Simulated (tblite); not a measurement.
**Saddle-point search of C3H10Si2**

The run: saddle-point search of C3H10Si2, SMILES C1C[SiH2]C[SiH2]1. Method and program: GFN2-xTB saddle search (eigenvector following) and harmonic vibrations, gas phase (tblite 0.8.0).

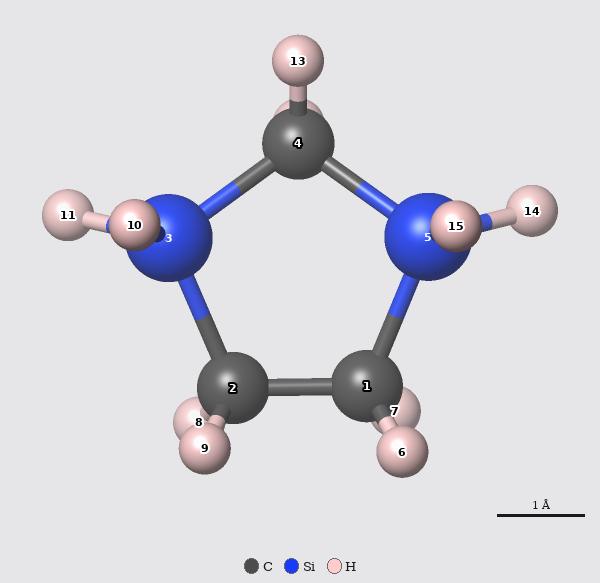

*The starting structure (ball-and-stick view, seen at a tilt; atoms are numbered from 1 in the order of the input).*

### Input file
```
{"job": {"xc": "GFN2-xTB", "basis": "xTB", "kind": "saddle"}, "charge": 0, "multiplicity": 1}
C     -1.413044     0.177883    -0.370304
C     -0.636351     1.264184     0.404097
Si     1.148511     0.725904     0.827896
C      1.348717    -0.740222    -0.363655
Si    -0.409348    -1.436404    -0.546071
H     -2.371461    -0.012620     0.115049
H     -1.661207     0.552241    -1.364456
H     -0.610113     2.179837    -0.188413
H     -1.174626     1.523343     1.315853
H      1.249428     0.291465     2.227803
H      2.117261     1.801714     0.583452
H      1.708031    -0.379552    -1.326207
H      2.065817    -1.480325    -0.022529
H     -0.652865    -2.092977    -1.835863
H     -0.708749    -2.374471     0.543347
```

The first line tells a small driver script what to run in tblite; the rest is the geometry in Å.

Machine: 1 CPU thread, shared host.

Run as:
```bash
OMP_NUM_THREADS=1 python <driver script> task.json out
```

### What the program printed
```
step      E/eV     max force
  0    -406.90389   0.0322
  1    -406.90576   0.0913
  2    -406.90523   0.0234
  3    -406.90605   0.0418
  4    -406.90720   0.0297
  5    -406.90766   0.0544
  6    -406.90793   0.0030
lowest wavenumbers (cm-1): -127.3 80.1 299.8 398.3 452.6 459.5
```

### Trajectory as extended XYZ (Å, eV, eV/Å), 7 frames, from step=0 to step=6
```
15
Properties=species:S:1:pos:R:3:forces:R:3 step=0 energy=-406.90389
C    -1.4130    0.1779   -0.3703   -0.0220  -0.0070   0.0220
C    -0.6364    1.2642    0.4041    0.0030   0.0100  -0.0060
Si    1.1485    0.7259    0.8279    0.0020   0.0100  -0.0080
C     1.3487   -0.7402   -0.3637   -0.0070   0.0010  -0.0070
Si   -0.4093   -1.4364   -0.5461    0.0050  -0.0060  -0.0060
H    -2.3715   -0.0126    0.1150    0.0280  -0.0020  -0.0100
H    -1.6612    0.5522   -1.3645   -0.0010   0.0070  -0.0120
H    -0.6101    2.1798   -0.1884   -0.0160   0.0180   0.0150
H    -1.1746    1.5233    1.3159    0.0050  -0.0110   0.0120
H     1.2494    0.2915    2.2278    0.0040   0.0040  -0.0140
H     2.1173    1.8017    0.5835    0.0020   0.0090   0.0070
H     1.7080   -0.3796   -1.3262    0.0110  -0.0300  -0.0040
H     2.0658   -1.4803   -0.0225    0.0050   0.0060   0.0240
H    -0.6529   -2.0930   -1.8359   -0.0050  -0.0060  -0.0060
H    -0.7087   -2.3745    0.5433   -0.0120  -0.0050  -0.0060
15
Properties=species:S:1:pos:R:3:forces:R:3 step=1 energy=-406.90576
C    -1.4260    0.1699   -0.3426   -0.0630   0.0120  -0.0140
C    -0.6322    1.2759    0.3881   -0.0240   0.0060  -0.0080
Si    1.1492    0.7366    0.8212    0.0020  -0.0020  -0.0060
C     1.3558   -0.7501   -0.3448    0.0240  -0.0150  -0.0190
Si   -0.4048   -1.4289   -0.5760   -0.0100  -0.0080  -0.0030
H    -2.3472   -0.0486    0.2040    0.0780   0.0200  -0.0430
H    -1.7497    0.5409   -1.3193    0.0230  -0.0260   0.0770
H    -0.6001    2.1708   -0.2364   -0.0080  -0.0160   0.0160
H    -1.1616    1.5737    1.2943    0.0090  -0.0110  -0.0190
H     1.2442    0.3163    2.2258    0.0020   0.0040  -0.0040
H     2.1202    1.8101    0.5746    0.0000   0.0030  -0.0010
H     1.7605   -0.4212   -1.3019   -0.0110  -0.0230   0.0390
H     2.0461   -1.4959    0.0415   -0.0260   0.0280  -0.0090
H    -0.6317   -2.0342   -1.8958    0.0040   0.0110   0.0190
H    -0.7227   -2.4152    0.4672    0.0020   0.0170  -0.0250
15
Properties=species:S:1:pos:R:3:forces:R:3 step=2 energy=-406.90523
C    -1.4174    0.1753   -0.3596    0.0080  -0.0040   0.0070
C    -0.6349    1.2704    0.3965    0.0060   0.0000   0.0020
Si    1.1492    0.7321    0.8213    0.0020   0.0050  -0.0030
C     1.3524   -0.7437   -0.3584   -0.0040   0.0010   0.0030
Si   -0.4070   -1.4329   -0.5579    0.0030   0.0010  -0.0020
H    -2.3592   -0.0268    0.1504   -0.0100  -0.0050   0.0060
H    -1.6960    0.5474   -1.3461   -0.0050   0.0090  -0.0210
H    -0.6114    2.1796   -0.2058   -0.0070   0.0110   0.0050
H    -1.1673    1.5406    1.3084   -0.0010  -0.0060   0.0130
H     1.2438    0.2959    2.2210    0.0060   0.0070  -0.0030
H     2.1198    1.8083    0.5867   -0.0010   0.0030  -0.0060
H     1.7316   -0.4022   -1.3199    0.0080  -0.0100  -0.0050
H     2.0579   -1.4839    0.0063    0.0020  -0.0050   0.0140
H    -0.6468   -2.0721   -1.8571   -0.0010  -0.0020  -0.0100
H    -0.7147   -2.3880    0.5141   -0.0070  -0.0080   0.0010
15
Properties=species:S:1:pos:R:3:forces:R:3 step=3 energy=-406.90605
C    -1.4248    0.1707   -0.3441   -0.0290   0.0060  -0.0070
C    -0.6326    1.2759    0.3883   -0.0120   0.0020  -0.0020
Si    1.1495    0.7371    0.8194    0.0000  -0.0010  -0.0030
C     1.3557   -0.7496   -0.3465    0.0080  -0.0070  -0.0060
Si   -0.4048   -1.4288   -0.5749   -0.0050  -0.0040  -0.0020
H    -2.3458   -0.0470    0.1998    0.0350   0.0090  -0.0210
H    -1.7454    0.5413   -1.3204    0.0110  -0.0120   0.0370
H    -0.6036    2.1728   -0.2328   -0.0050  -0.0080   0.0090
H    -1.1613    1.5692    1.2959    0.0040  -0.0070  -0.0080
H     1.2432    0.3135    2.2230    0.0040   0.0050  -0.0010
H     2.1206    1.8113    0.5772    0.0000   0.0020  -0.0060
H     1.7595   -0.4228   -1.3038   -0.0030  -0.0110   0.0170
H     2.0461   -1.4940    0.0405   -0.0120   0.0090   0.0000
H    -0.6335   -2.0377   -1.8920    0.0030   0.0080   0.0080
H    -0.7228   -2.4117    0.4705    0.0000   0.0080  -0.0140
15
Properties=species:S:1:pos:R:3:forces:R:3 step=4 energy=-406.90720
C    -1.4310    0.1658   -0.3289   -0.0150   0.0010  -0.0090
C    -0.6319    1.2787    0.3838   -0.0080   0.0020  -0.0030
Si    1.1505    0.7434    0.8167    0.0040  -0.0030  -0.0010
C     1.3571   -0.7578   -0.3312    0.0120  -0.0080  -0.0110
Si   -0.4042   -1.4250   -0.5917   -0.0040  -0.0110  -0.0030
H    -2.3329   -0.0636    0.2408    0.0250   0.0050  -0.0120
H    -1.7840    0.5355   -1.2937    0.0040  -0.0100   0.0270
H    -0.6007    2.1651   -0.2522   -0.0020  -0.0070   0.0060
H    -1.1571    1.5895    1.2876    0.0020  -0.0030  -0.0070
H     1.2513    0.3417    2.2263    0.0010   0.0030  -0.0050
H     2.1195    1.8152    0.5538   -0.0020  -0.0020  -0.0010
H     1.7857   -0.4465   -1.2831   -0.0080  -0.0120   0.0260
H     2.0305   -1.5064    0.0780   -0.0180   0.0170  -0.0070
H    -0.6186   -1.9978   -1.9283    0.0040   0.0120   0.0220
H    -0.7342   -2.4377    0.4222    0.0040   0.0170  -0.0210
15
Properties=species:S:1:pos:R:3:forces:R:3 step=5 energy=-406.90766
C    -1.4321    0.1659   -0.3269    0.0170  -0.0160  -0.0010
C    -0.6356    1.2762    0.3901    0.0210  -0.0120   0.0020
Si    1.1538    0.7519    0.8078    0.0130  -0.0070   0.0000
C     1.3572   -0.7673   -0.3178    0.0320  -0.0110  -0.0190
Si   -0.4055   -1.4222   -0.6020    0.0100  -0.0120   0.0000
H    -2.3301   -0.0687    0.2438   -0.0220  -0.0090   0.0130
H    -1.7889    0.5403   -1.2866   -0.0100   0.0050  -0.0250
H    -0.6169    2.1684   -0.2361    0.0040   0.0230  -0.0140
H    -1.1564    1.5725    1.3000   -0.0110   0.0090   0.0260
H     1.2749    0.3763    2.2236   -0.0010   0.0040  -0.0140
H     2.1157    1.8230    0.5136   -0.0080  -0.0090   0.0030
H     1.8074   -0.4749   -1.2666   -0.0190  -0.0170   0.0480
H     2.0146   -1.5189    0.1138   -0.0320   0.0360  -0.0200
H    -0.6084   -1.9740   -1.9487    0.0020   0.0070   0.0140
H    -0.7497   -2.4486    0.3922    0.0040   0.0100  -0.0130
15
Properties=species:S:1:pos:R:3:forces:R:3 step=6 energy=-406.90793
C    -1.4332    0.1654   -0.3258    0.0000   0.0000   0.0000
C    -0.6368    1.2757    0.3930    0.0000   0.0000   0.0000
Si    1.1556    0.7554    0.8031    0.0010   0.0000   0.0000
C     1.3568   -0.7711   -0.3119    0.0020   0.0000  -0.0010
Si   -0.4053   -1.4209   -0.6065    0.0000  -0.0010   0.0000
H    -2.3306   -0.0724    0.2461    0.0000   0.0000   0.0000
H    -1.7926    0.5414   -1.2848    0.0000   0.0000   0.0000
H    -0.6231    2.1715   -0.2296    0.0000  -0.0010   0.0000
H    -1.1552    1.5669    1.3070    0.0000   0.0000   0.0000
H     1.2855    0.3909    2.2203    0.0000   0.0000  -0.0010
H     2.1142    1.8249    0.4958   -0.0010  -0.0010   0.0000
H     1.8167   -0.4887   -1.2571   -0.0010  -0.0010   0.0020
H     2.0052   -1.5224    0.1301   -0.0020   0.0020  -0.0010
H    -0.6023   -1.9624   -1.9574    0.0000   0.0000   0.0010
H    -0.7548   -2.4542    0.3774    0.0000   0.0010  -0.0010
```

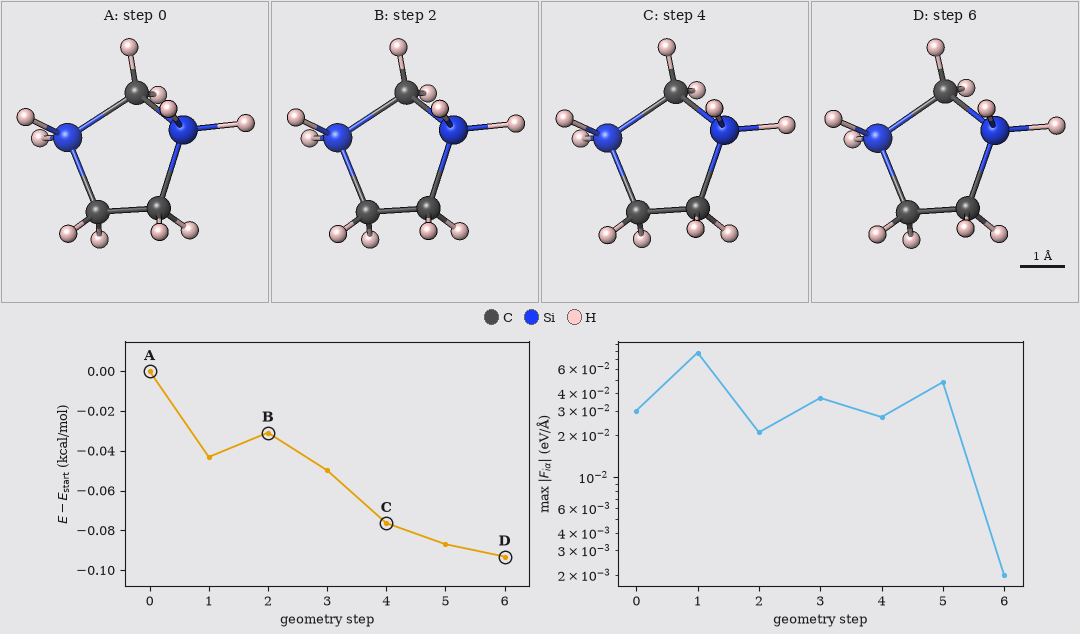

*Frames of the saddle-point search (ball-and-stick view, seen at a tilt) above the curves, on which the letters mark them (steps are counted from 0).*

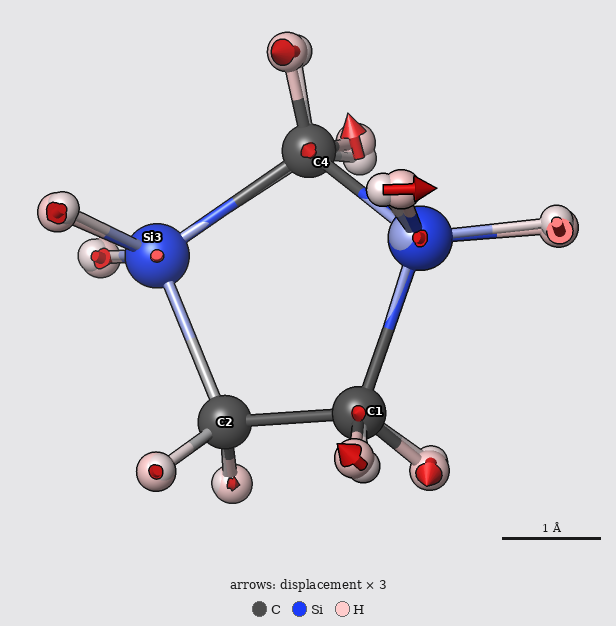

*Start (faint) and end (solid) with the displacements as red arrows, magnified 3 times (ball-and-stick view, seen at a tilt). The two geometries are laid on each other by the best rigid fit.*

Over 6 geometry steps the energy falls by 0.09 kcal/mol. The largest force component goes from 0.03 to 0.002 eV/Å. The largest moves after the best rigid fit, 0.19 Å, are those of H14 and H15. Largest moves by element: H 0.19 Å, Si 0.06 Å, C 0.06 Å. (Atoms are counted from 1 in the order of the input.)

### Summary

- outcome: converged
- total energy: −406.9079 eV
- point group: Cs
- wall time: 3.6 s
- peak memory: 0.19 GiB

Hardware used: one thread of Arm Neoverse N1. The machine was shared with other jobs.
